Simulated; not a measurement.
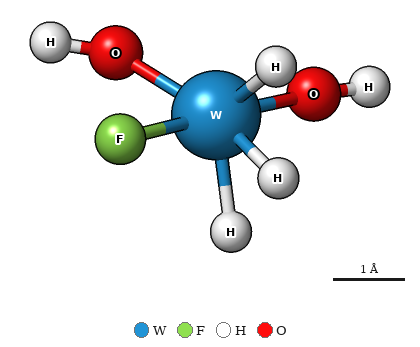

Fig. 1: The input geometry (ball-and-stick view, seen at a tilt). Sticks mark near contacts.

Run report: WH$_{5}$O$_{2}$F, molecular dynamics (part 1 of 2)

System: WH$_{5}$O$_{2}$F.
Method: RHF/def2-SVP.

It belongs to a series of runs on one base structure; here: dynamics from the start.

## Log
```
Engine: dft, x86_64-unknown-linux-gnu
Functional definition: HF
  exchange = exact_x
  correlation = 0
1051 factors; integrals over basis functions are off by at most 6.1e-4 eV
mean field evaluation 1: about -8654.7763 eV, gradient 5.4e1 eV
mean field evaluation 2: about -8654.9641 eV, gradient 5.5e1 eV
mean field evaluation 4: about -8660.4455 eV, gradient 4.3e0 eV
mean field evaluation 8: about -8660.5236 eV, gradient 5.5e-1 eV
mean field -8660.52487920 eV, -318.2684189958 hartree, gradient 6.5e-5 eV, S^2 0.000000; 0 other end points of the search recorded, 0 dependent functions left out
the calculation of the forces begins
reference -8660.52487920 eV, -318.2684189958 hartree; 22, 22 occupied and 77, 77 virtual orbitals, 1051 factors
md step     0: t =     0.00 fs  T =   200.0 K  F+E_penalty+E_count = -8660.52487920 eV  E_kin = 0.180964 eV  conserved = -8660.34391520 eV  (45 SCF iters)
these checks for a lower state are left out or cut short: starts, cluster_reference, orbital_swaps, neighbouring_geometries, increment
1051 factors; integrals over basis functions are off by at most 6.3e-4 eV
mean field evaluation 16: about -8660.5206 eV, gradient 1.3e0 eV
mean field -8660.52379184 eV, -318.2683790363 hartree, gradient 1.5e-5 eV, S^2 0.000000; 0 other end points of the search recorded, 0 dependent functions left out
the calculation of the forces begins
reference -8660.52379184 eV, -318.2683790363 hartree; 22, 22 occupied and 77, 77 virtual orbitals, 1051 factors
md step     1: t =     0.50 fs  T =   198.8 K  F+E_penalty+E_count = -8660.52379184 eV  E_kin = 0.179882 eV  conserved = -8660.34390939 eV  (46 SCF iters)
[... from here on the SCF iterations and repeated set-up lines of each step are left out, up to the last step ...]
md step     2: t =     1.00 fs  T =   195.3 K  F+E_penalty+E_count = -8660.52059509 eV  E_kin = 0.176702 eV  conserved = -8660.34389298 eV  (47 SCF iters)
md step     3: t =     1.50 fs  T =   189.7 K  F+E_penalty+E_count = -8660.51554652 eV  E_kin = 0.171680 eV  conserved = -8660.34386782 eV  (46 SCF iters)
md step     4: t =     2.00 fs  T =   182.6 K  F+E_penalty+E_count = -8660.50904342 eV  E_kin = 0.165211 eV  conserved = -8660.34383653 eV  (47 SCF iters)
md step     5: t =     2.50 fs  T =   174.4 K  F+E_penalty+E_count = -8660.50158200 eV  E_kin = 0.157790 eV  conserved = -8660.34380208 eV  (47 SCF iters)
md step     6: t =     3.00 fs  T =   165.7 K  F+E_penalty+E_count = -8660.49370926 eV  E_kin = 0.149961 eV  conserved = -8660.34376772 eV  (47 SCF iters)
md step     7: t =     3.50 fs  T =   157.2 K  F+E_penalty+E_count = -8660.48597139 eV  E_kin = 0.142268 eV  conserved = -8660.34373657 eV  (46 SCF iters)
md step     8: t =     4.00 fs  T =   149.4 K  F+E_penalty+E_count = -8660.47886371 eV  E_kin = 0.135204 eV  conserved = -8660.34371130 eV  (46 SCF iters)
md step     9: t =     4.50 fs  T =   142.8 K  F+E_penalty+E_count = -8660.47278703 eV  E_kin = 0.129169 eV  conserved = -8660.34369434 eV  (46 SCF iters)
md step    10: t =     5.00 fs  T =   137.5 K  F+E_penalty+E_count = -8660.46801242 eV  E_kin = 0.124433 eV  conserved = -8660.34368677 eV  (46 SCF iters)
md step    11: t =     5.50 fs  T =   133.9 K  F+E_penalty+E_count = -8660.46466062 eV  E_kin = 0.121117 eV  conserved = -8660.34368911 eV  (46 SCF iters)
md step    12: t =     6.00 fs  T =   131.7 K  F+E_penalty+E_count = -8660.46269460 eV  E_kin = 0.119184 eV  conserved = -8660.34370086 eV  (46 SCF iters)
md step    13: t =     6.50 fs  T =   130.9 K  F+E_penalty+E_count = -8660.46192795 eV  E_kin = 0.118450 eV  conserved = -8660.34372059 eV  (46 SCF iters)
md step    14: t =     7.00 fs  T =   131.1 K  F+E_penalty+E_count = -8660.46204741 eV  E_kin = 0.118605 eV  conserved = -8660.34374614 eV  (46 SCF iters)
md step    15: t =     7.50 fs  T =   131.8 K  F+E_penalty+E_count = -8660.46264778 eV  E_kin = 0.119246 eV  conserved = -8660.34377472 eV  (47 SCF iters)
md step    16: t =     8.00 fs  T =   132.5 K  F+E_penalty+E_count = -8660.46327617 eV  E_kin = 0.119924 eV  conserved = -8660.34380323 eV  (47 SCF iters)
md step    17: t =     8.50 fs  T =   132.8 K  F+E_penalty+E_count = -8660.46348172 eV  E_kin = 0.120191 eV  conserved = -8660.34382847 eV  (47 SCF iters)
md step    18: t =     9.00 fs  T =   132.2 K  F+E_penalty+E_count = -8660.46286651 eV  E_kin = 0.119651 eV  conserved = -8660.34384746 eV  (47 SCF iters)
md step    19: t =     9.50 fs  T =   130.4 K  F+E_penalty+E_count = -8660.46113308 eV  E_kin = 0.118009 eV  conserved = -8660.34385769 eV  (44 SCF iters)
md step    20: t =    10.00 fs  T =   127.2 K  F+E_penalty+E_count = -8660.45812370 eV  E_kin = 0.115108 eV  conserved = -8660.34385745 eV  (47 SCF iters)
md step    21: t =    10.50 fs  T =   122.6 K  F+E_penalty+E_count = -8660.45384698 eV  E_kin = 0.110956 eV  conserved = -8660.34384614 eV  (47 SCF iters)
md step    22: t =    11.00 fs  T =   116.9 K  F+E_penalty+E_count = -8660.44848735 eV  E_kin = 0.105736 eV  conserved = -8660.34382434 eV  (47 SCF iters)
md step    23: t =    11.50 fs  T =   110.3 K  F+E_penalty+E_count = -8660.44239495 eV  E_kin = 0.099794 eV  conserved = -8660.34379398 eV  (47 SCF iters)
md step    24: t =    12.00 fs  T =   103.5 K  F+E_penalty+E_count = -8660.43605451 eV  E_kin = 0.093611 eV  conserved = -8660.34375822 eV  (47 SCF iters)
md step    25: t =    12.50 fs  T =    97.0 K  F+E_penalty+E_count = -8660.43003495 eV  E_kin = 0.087752 eV  conserved = -8660.34372118 eV  (48 SCF iters)
md step    26: t =    13.00 fs  T =    91.5 K  F+E_penalty+E_count = -8660.42492431 eV  E_kin = 0.082800 eV  conserved = -8660.34368745 eV  (48 SCF iters)
md step    27: t =    13.50 fs  T =    87.6 K  F+E_penalty+E_count = -8660.42125768 eV  E_kin = 0.079288 eV  conserved = -8660.34366141 eV  (48 SCF iters)
md step    28: t =    14.00 fs  T =    85.8 K  F+E_penalty+E_count = -8660.41944808 eV  E_kin = 0.077626 eV  conserved = -8660.34364663 eV  (48 SCF iters)
md step    29: t =    14.50 fs  T =    86.3 K  F+E_penalty+E_count = -8660.41973047 eV  E_kin = 0.078051 eV  conserved = -8660.34364524 eV  (48 SCF iters)
md step    30: t =    15.00 fs  T =    89.1 K  F+E_penalty+E_count = -8660.42212816 eV  E_kin = 0.080590 eV  conserved = -8660.34365759 eV  (47 SCF iters)
md step    31: t =    15.50 fs  T =    94.0 K  F+E_penalty+E_count = -8660.42644678 eV  E_kin = 0.085054 eV  conserved = -8660.34368218 eV  (48 SCF iters)
md step    32: t =    16.00 fs  T =   100.6 K  F+E_penalty+E_count = -8660.43229690 eV  E_kin = 0.091061 eV  conserved = -8660.34371597 eV  (47 SCF iters)
md step    33: t =    16.50 fs  T =   108.4 K  F+E_penalty+E_count = -8660.43914116 eV  E_kin = 0.098081 eV  conserved = -8660.34375486 eV  (47 SCF iters)
md step    34: t =    17.00 fs  T =   116.6 K  F+E_penalty+E_count = -8660.44635807 eV  E_kin = 0.105499 eV  conserved = -8660.34379435 eV  (48 SCF iters)
md step    35: t =    17.50 fs  T =   124.5 K  F+E_penalty+E_count = -8660.45331245 eV  E_kin = 0.112686 eV  conserved = -8660.34383020 eV  (48 SCF iters)
md step    36: t =    18.00 fs  T =   131.6 K  F+E_penalty+E_count = -8660.45942285 eV  E_kin = 0.119063 eV  conserved = -8660.34385889 eV  (49 SCF iters)
md step    37: t =    18.50 fs  T =   137.2 K  F+E_penalty+E_count = -8660.46421762 eV  E_kin = 0.124157 eV  conserved = -8660.34387803 eV  (48 SCF iters)
md step    38: t =    19.00 fs  T =   141.1 K  F+E_penalty+E_count = -8660.46737429 eV  E_kin = 0.127645 eV  conserved = -8660.34388638 eV  (45 SCF iters)
md step    39: t =    19.50 fs  T =   143.0 K  F+E_penalty+E_count = -8660.46874038 eV  E_kin = 0.129368 eV  conserved = -8660.34388391 eV  (48 SCF iters)
md step    40: t =    20.00 fs  T =   142.9 K  F+E_penalty+E_count = -8660.46833551 eV  E_kin = 0.129342 eV  conserved = -8660.34387160 eV  (50 SCF iters)
md step    41: t =    20.50 fs  T =   141.2 K  F+E_penalty+E_count = -8660.46633725 eV  E_kin = 0.127736 eV  conserved = -8660.34385120 eV  (49 SCF iters)
md step    42: t =    21.00 fs  T =   138.0 K  F+E_penalty+E_count = -8660.46305410 eV  E_kin = 0.124854 eV  conserved = -8660.34382504 eV  (49 SCF iters)
md step    43: t =    21.50 fs  T =   133.8 K  F+E_penalty+E_count = -8660.45888891 eV  E_kin = 0.121092 eV  conserved = -8660.34379579 eV  (48 SCF iters)
md step    44: t =    22.00 fs  T =   129.2 K  F+E_penalty+E_count = -8660.45429679 eV  E_kin = 0.116901 eV  conserved = -8660.34376630 eV  (49 SCF iters)
md step    45: t =    22.50 fs  T =   124.6 K  F+E_penalty+E_count = -8660.44974027 eV  E_kin = 0.112739 eV  conserved = -8660.34373915 eV  (48 SCF iters)
md step    46: t =    23.00 fs  T =   120.5 K  F+E_penalty+E_count = -8660.44564613 eV  E_kin = 0.109032 eV  conserved = -8660.34371685 eV  (47 SCF iters)
md step    47: t =    23.50 fs  T =   117.3 K  F+E_penalty+E_count = -8660.44236564 eV  E_kin = 0.106132 eV  conserved = -8660.34370141 eV  (48 SCF iters)
md step    48: t =    24.00 fs  T =   115.3 K  F+E_penalty+E_count = -8660.44014222 eV  E_kin = 0.104282 eV  conserved = -8660.34369424 eV  (48 SCF iters)
md step    49: t =    24.50 fs  T =   114.5 K  F+E_penalty+E_count = -8660.43908843 eV  E_kin = 0.103599 eV  conserved = -8660.34369589 eV  (48 SCF iters)
md step    50: t =    25.00 fs  T =   115.0 K  F+E_penalty+E_count = -8660.43917546 eV  E_kin = 0.104057 eV  conserved = -8660.34370643 eV  (49 SCF iters)
md step    51: t =    25.50 fs  T =   116.6 K  F+E_penalty+E_count = -8660.44023471 eV  E_kin = 0.105495 eV  conserved = -8660.34372483 eV  (48 SCF iters)
md step    52: t =    26.00 fs  T =   118.9 K  F+E_penalty+E_count = -8660.44197334 eV  E_kin = 0.107623 eV  conserved = -8660.34374913 eV  (49 SCF iters)
md step    53: t =    26.50 fs  T =   121.6 K  F+E_penalty+E_count = -8660.44400295 eV  E_kin = 0.110058 eV  conserved = -8660.34377697 eV  (48 SCF iters)
md step    54: t =    27.00 fs  T =   124.2 K  F+E_penalty+E_count = -8660.44587776 eV  E_kin = 0.112358 eV  conserved = -8660.34380550 eV  (49 SCF iters)
md step    55: t =    27.50 fs  T =   126.1 K  F+E_penalty+E_count = -8660.44714056 eV  E_kin = 0.114067 eV  conserved = -8660.34383160 eV  (49 SCF iters)
md step    56: t =    28.00 fs  T =   126.8 K  F+E_penalty+E_count = -8660.44737190 eV  E_kin = 0.114766 eV  conserved = -8660.34385230 eV  (50 SCF iters)
md step    57: t =    28.50 fs  T =   126.1 K  F+E_penalty+E_count = -8660.44623774 eV  E_kin = 0.114118 eV  conserved = -8660.34386495 eV  (48 SCF iters)
md step    58: t =    29.00 fs  T =   123.7 K  F+E_penalty+E_count = -8660.44353101 eV  E_kin = 0.111912 eV  conserved = -8660.34386763 eV  (49 SCF iters)
md step    59: t =    29.50 fs  T =   119.5 K  F+E_penalty+E_count = -8660.43920230 eV  E_kin = 0.108093 eV  conserved = -8660.34385947 eV  (51 SCF iters)
md step    60: t =    30.00 fs  T =   113.6 K  F+E_penalty+E_count = -8660.43337514 eV  E_kin = 0.102775 eV  conserved = -8660.34384058 eV  (50 SCF iters)
md step    61: t =    30.50 fs  T =   106.4 K  F+E_penalty+E_count = -8660.42634384 eV  E_kin = 0.096246 eV  conserved = -8660.34381232 eV  (50 SCF iters)
md step    62: t =    31.00 fs  T =    98.3 K  F+E_penalty+E_count = -8660.41855167 eV  E_kin = 0.088940 eV  conserved = -8660.34377723 eV  (51 SCF iters)
md step    63: t =    31.50 fs  T =    90.0 K  F+E_penalty+E_count = -8660.41055086 eV  E_kin = 0.081404 eV  conserved = -8660.34373886 eV  (51 SCF iters)
md step    64: t =    32.00 fs  T =    82.0 K  F+E_penalty+E_count = -8660.40294729 eV  E_kin = 0.074237 eV  conserved = -8660.34370126 eV  (52 SCF iters)
md step    65: t =    32.50 fs  T =    75.2 K  F+E_penalty+E_count = -8660.39633646 eV  E_kin = 0.068035 eV  conserved = -8660.34366856 eV  (51 SCF iters)
md step    66: t =    33.00 fs  T =    70.0 K  F+E_penalty+E_count = -8660.39123820 eV  E_kin = 0.063317 eV  conserved = -8660.34364441 eV  (50 SCF iters)
md step    67: t =    33.50 fs  T =    66.8 K  F+E_penalty+E_count = -8660.38803902 eV  E_kin = 0.060476 eV  conserved = -8660.34363140 eV  (52 SCF iters)
md step    68: t =    34.00 fs  T =    66.0 K  F+E_penalty+E_count = -8660.38695055 eV  E_kin = 0.059733 eV  conserved = -8660.34363099 eV  (51 SCF iters)
md step    69: t =    34.50 fs  T =    67.5 K  F+E_penalty+E_count = -8660.38798847 eV  E_kin = 0.061116 eV  conserved = -8660.34364236 eV  (52 SCF iters)
md step    70: t =    35.00 fs  T =    71.2 K  F+E_penalty+E_count = -8660.39097793 eV  E_kin = 0.064465 eV  conserved = -8660.34366396 eV  (52 SCF iters)
md step    71: t =    35.50 fs  T =    76.8 K  F+E_penalty+E_count = -8660.39557940 eV  E_kin = 0.069453 eV  conserved = -8660.34369286 eV  (52 SCF iters)
md step    72: t =    36.00 fs  T =    83.6 K  F+E_penalty+E_count = -8660.40133361 eV  E_kin = 0.075637 eV  conserved = -8660.34372549 eV  (53 SCF iters)
md step    73: t =    36.50 fs  T =    91.2 K  F+E_penalty+E_count = -8660.40771702 eV  E_kin = 0.082502 eV  conserved = -8660.34375814 eV  (53 SCF iters)
md step    74: t =    37.00 fs  T =    98.9 K  F+E_penalty+E_count = -8660.41419994 eV  E_kin = 0.089528 eV  conserved = -8660.34378747 eV  (53 SCF iters)
md step    75: t =    37.50 fs  T =   106.4 K  F+E_penalty+E_count = -8660.42030028 eV  E_kin = 0.096234 eV  conserved = -8660.34381076 eV  (52 SCF iters)
md step    76: t =    38.00 fs  T =   113.0 K  F+E_penalty+E_count = -8660.42562736 eV  E_kin = 0.102229 eV  conserved = -8660.34382619 eV  (52 SCF iters)
md step    77: t =    38.50 fs  T =   118.5 K  F+E_penalty+E_count = -8660.42991264 eV  E_kin = 0.107242 eV  conserved = -8660.34383285 eV  (51 SCF iters)
md step    78: t =    39.00 fs  T =   122.8 K  F+E_penalty+E_count = -8660.43302618 eV  E_kin = 0.111134 eV  conserved = -8660.34383065 eV  (51 SCF iters)
md step    79: t =    39.50 fs  T =   125.9 K  F+E_penalty+E_count = -8660.43497963 eV  E_kin = 0.113910 eV  conserved = -8660.34382020 eV  (53 SCF iters)
md step    80: t =    40.00 fs  T =   127.9 K  F+E_penalty+E_count = -8660.43591741 eV  E_kin = 0.115705 eV  conserved = -8660.34380277 eV  (53 SCF iters)
md step    81: t =    40.50 fs  T =   129.1 K  F+E_penalty+E_count = -8660.43609786 eV  E_kin = 0.116770 eV  conserved = -8660.34378018 eV  (53 SCF iters)
md step    82: t =    41.00 fs  T =   129.8 K  F+E_penalty+E_count = -8660.43586602 eV  E_kin = 0.117443 eV  conserved = -8660.34375421 eV  (53 SCF iters)
md step    83: t =    41.50 fs  T =   130.5 K  F+E_penalty+E_count = -8660.43562206 eV  E_kin = 0.118120 eV  conserved = -8660.34372758 eV  (53 SCF iters)
md step    84: t =    42.00 fs  T =   131.8 K  F+E_penalty+E_count = -8660.43578305 eV  E_kin = 0.119218 eV  conserved = -8660.34370257 eV  (53 SCF iters)
md step    85: t =    42.50 fs  T =   133.9 K  F+E_penalty+E_count = -8660.43674446 eV  E_kin = 0.121135 eV  conserved = -8660.34368146 eV  (51 SCF iters)
md step    86: t =    43.00 fs  T =   137.3 K  F+E_penalty+E_count = -8660.43884131 eV  E_kin = 0.124210 eV  conserved = -8660.34366653 eV  (52 SCF iters)
md step    87: t =    43.50 fs  T =   142.2 K  F+E_penalty+E_count = -8660.44231170 eV  E_kin = 0.128691 eV  conserved = -8660.34365965 eV  (52 SCF iters)
md step    88: t =    44.00 fs  T =   148.9 K  F+E_penalty+E_count = -8660.44726675 eV  E_kin = 0.134698 eV  conserved = -8660.34366205 eV  (51 SCF iters)
md step    89: t =    44.50 fs  T =   157.2 K  F+E_penalty+E_count = -8660.45366993 eV  E_kin = 0.142207 eV  conserved = -8660.34367423 eV  (50 SCF iters)
md step    90: t =    45.00 fs  T =   166.9 K  F+E_penalty+E_count = -8660.46132894 eV  E_kin = 0.151036 eV  conserved = -8660.34369571 eV  (53 SCF iters)
md step    91: t =    45.50 fs  T =   177.8 K  F+E_penalty+E_count = -8660.46990265 eV  E_kin = 0.160854 eV  conserved = -8660.34372500 eV  (51 SCF iters)
md step    92: t =    46.00 fs  T =   189.2 K  F+E_penalty+E_count = -8660.47892405 eV  E_kin = 0.171202 eV  conserved = -8660.34375958 eV  (51 SCF iters)
md step    93: t =    46.50 fs  T =   200.6 K  F+E_penalty+E_count = -8660.48783903 eV  E_kin = 0.181529 eV  conserved = -8660.34379636 eV  (51 SCF iters)
md step    94: t =    47.00 fs  T =   211.4 K  F+E_penalty+E_count = -8660.49605745 eV  E_kin = 0.191244 eV  conserved = -8660.34383147 eV  (50 SCF iters)
md step    95: t =    47.50 fs  T =   220.8 K  F+E_penalty+E_count = -8660.50301380 eV  E_kin = 0.199775 eV  conserved = -8660.34386093 eV  (49 SCF iters)
md step    96: t =    48.00 fs  T =   228.4 K  F+E_penalty+E_count = -8660.50823030 eV  E_kin = 0.206635 eV  conserved = -8660.34388103 eV  (49 SCF iters)
md step    97: t =    48.50 fs  T =   233.7 K  F+E_penalty+E_count = -8660.51137609 eV  E_kin = 0.211478 eV  conserved = -8660.34388880 eV  (47 SCF iters)
md step    98: t =    49.00 fs  T =   236.7 K  F+E_penalty+E_count = -8660.51231482 eV  E_kin = 0.214151 eV  conserved = -8660.34388246 eV  (50 SCF iters)
md step    99: t =    49.50 fs  T =   237.3 K  F+E_penalty+E_count = -8660.51113365 eV  E_kin = 0.214722 eV  conserved = -8660.34386176 eV  (51 SCF iters)
md step   100: t =    50.00 fs  T =   235.9 K  F+E_penalty+E_count = -8660.50814762 eV  E_kin = 0.213488 eV  conserved = -8660.34382821 eV  (50 SCF iters)
md step   101: t =    50.50 fs  T =   233.1 K  F+E_penalty+E_count = -8660.50387646 eV  E_kin = 0.210955 eV  conserved = -8660.34378509 eV  (51 SCF iters)
md step   102: t =    51.00 fs  T =   229.6 K  F+E_penalty+E_count = -8660.49899354 eV  E_kin = 0.207781 eV  conserved = -8660.34373711 eV  (52 SCF iters)
md step   103: t =    51.50 fs  T =   226.2 K  F+E_penalty+E_count = -8660.49425196 eV  E_kin = 0.204715 eV  conserved = -8660.34368990 eV  (52 SCF iters)
md step   104: t =    52.00 fs  T =   223.8 K  F+E_penalty+E_count = -8660.49039649 eV  E_kin = 0.202499 eV  conserved = -8660.34364912 eV  (52 SCF iters)
md step   105: t =    52.50 fs  T =   223.0 K  F+E_penalty+E_count = -8660.48807397 eV  E_kin = 0.201784 eV  conserved = -8660.34361968 eV  (52 SCF iters)
md step   106: t =    53.00 fs  T =   224.4 K  F+E_penalty+E_count = -8660.48775573 eV  E_kin = 0.203052 eV  conserved = -8660.34360478 eV  (52 SCF iters)
md step   107: t =    53.50 fs  T =   228.3 K  F+E_penalty+E_count = -8660.48968499 eV  E_kin = 0.206561 eV  conserved = -8660.34360567 eV  (53 SCF iters)
md step   108: t =    54.00 fs  T =   234.7 K  F+E_penalty+E_count = -8660.49385685 eV  E_kin = 0.212323 eV  conserved = -8660.34362118 eV  (54 SCF iters)
md step   109: t =    54.50 fs  T =   243.3 K  F+E_penalty+E_count = -8660.50003401 eV  E_kin = 0.220118 eV  conserved = -8660.34364809 eV  (52 SCF iters)
md step   110: t =    55.00 fs  T =   253.7 K  F+E_penalty+E_count = -8660.50779400 eV  E_kin = 0.229538 eV  conserved = -8660.34368206 eV  (54 SCF iters)
md step   111: t =    55.50 fs  T =   265.3 K  F+E_penalty+E_count = -8660.51659756 eV  E_kin = 0.240056 eV  conserved = -8660.34371802 eV  (53 SCF iters)
md step   112: t =    56.00 fs  T =   277.5 K  F+E_penalty+E_count = -8660.52586710 eV  E_kin = 0.251099 eV  conserved = -8660.34375124 eV  (52 SCF iters)
md step   113: t =    56.50 fs  T =   289.7 K  F+E_penalty+E_count = -8660.53506195 eV  E_kin = 0.262128 eV  conserved = -8660.34377789 eV  (53 SCF iters)
md step   114: t =    57.00 fs  T =   301.4 K  F+E_penalty+E_count = -8660.54374059 eV  E_kin = 0.272695 eV  conserved = -8660.34379540 eV  (53 SCF iters)
md step   115: t =    57.50 fs  T =   312.2 K  F+E_penalty+E_count = -8660.55160376 eV  E_kin = 0.282493 eV  conserved = -8660.34380260 eV  (52 SCF iters)
md step   116: t =    58.00 fs  T =   322.0 K  F+E_penalty+E_count = -8660.55851598 eV  E_kin = 0.291374 eV  conserved = -8660.34379960 eV  (48 SCF iters)
md step   117: t =    58.50 fs  T =   330.8 K  F+E_penalty+E_count = -8660.56450664 eV  E_kin = 0.299353 eV  conserved = -8660.34378746 eV  (52 SCF iters)
md step   118: t =    59.00 fs  T =   338.8 K  F+E_penalty+E_count = -8660.56975455 eV  E_kin = 0.306598 eV  conserved = -8660.34376835 eV  (53 SCF iters)
md step   119: t =    59.50 fs  T =   346.4 K  F+E_penalty+E_count = -8660.57455840 eV  E_kin = 0.313396 eV  conserved = -8660.34374443 eV  (53 SCF iters)
md step   120: t =    60.00 fs  T =   353.8 K  F+E_penalty+E_count = -8660.57930022 eV  E_kin = 0.320119 eV  conserved = -8660.34371843 eV  (54 SCF iters)
md step   121: t =    60.50 fs  T =   361.6 K  F+E_penalty+E_count = -8660.58440253 eV  E_kin = 0.327183 eV  conserved = -8660.34369313 eV  (53 SCF iters)
md step   122: t =    61.00 fs  T =   370.2 K  F+E_penalty+E_count = -8660.59028375 eV  E_kin = 0.335003 eV  conserved = -8660.34367127 eV  (55 SCF iters)
md step   123: t =    61.50 fs  T =   380.1 K  F+E_penalty+E_count = -8660.59731365 eV  E_kin = 0.343944 eV  conserved = -8660.34365542 eV  (53 SCF iters)
md step   124: t =    62.00 fs  T =   391.6 K  F+E_penalty+E_count = -8660.60577110 eV  E_kin = 0.354283 eV  conserved = -8660.34364786 eV  (54 SCF iters)
```

Run time: the run behind this (9 atoms in its input) took 5.1 min of wall time on one thread of Intel Xeon Platinum 8375C (Ice Lake), with a peak memory of 0.2 GiB. Command: `dft run input.yaml --threads 1 --pin off --max-ram 2048MiB --backend cpu --events-out ev --progress --plain --runs-dir out`. The host was shared, so the time is rough. The program was a development build.
